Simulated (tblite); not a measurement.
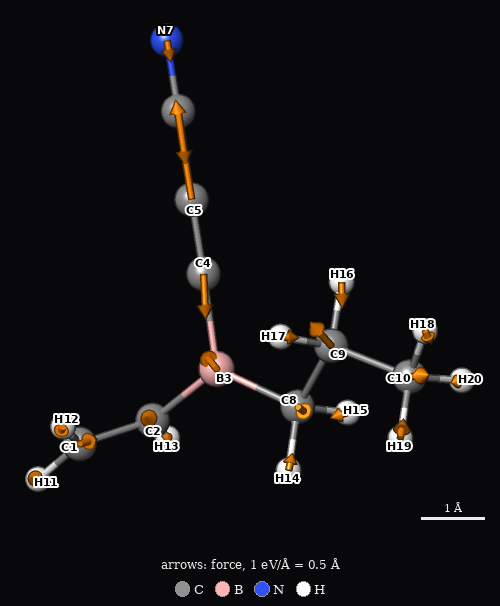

Starting geometry of C$_{8}$H$_{10}$BN with the computed forces as orange arrows. A ball-and-stick model, seen from a free direction.

Level of theory: GFN2-xTB geometry optimisation, gas phase in tblite. 

Q: Is this structure relaxed? If not, where do the atoms go?

A: It isn't relaxed: the largest force vector, on a C atom, is 3.27 eV/Å. The final displacements have little in common with the starting forces (cosine between the two patterns 0.11). After 157 geometry steps the energy has fallen by 12.0 kcal/mol. An H atom moves most after the best rigid fit: 2.04 Å. Largest moves by element: H 2.04 Å, C 0.79 Å, N 0.50 Å, B 0.22 Å. Among the contacts that change: C–C 1.431 → 1.360 Å, B–C 1.537 → 1.506 Å, C–C 1.504 → 1.531 Å, B–C 1.579 → 1.552 Å. Bond angles that change, for instance: B–C–C 108.5° → 116.6°, H–C–H 122.9° → 115.8°, C–C–H 116.5° → 122.7°. Among other motions, groups turn about B–C by about 75°. The run took 2.9 s on 1 thread of Intel(R) Xeon(R) Processor @ 2.50GHz, with other jobs on the host.
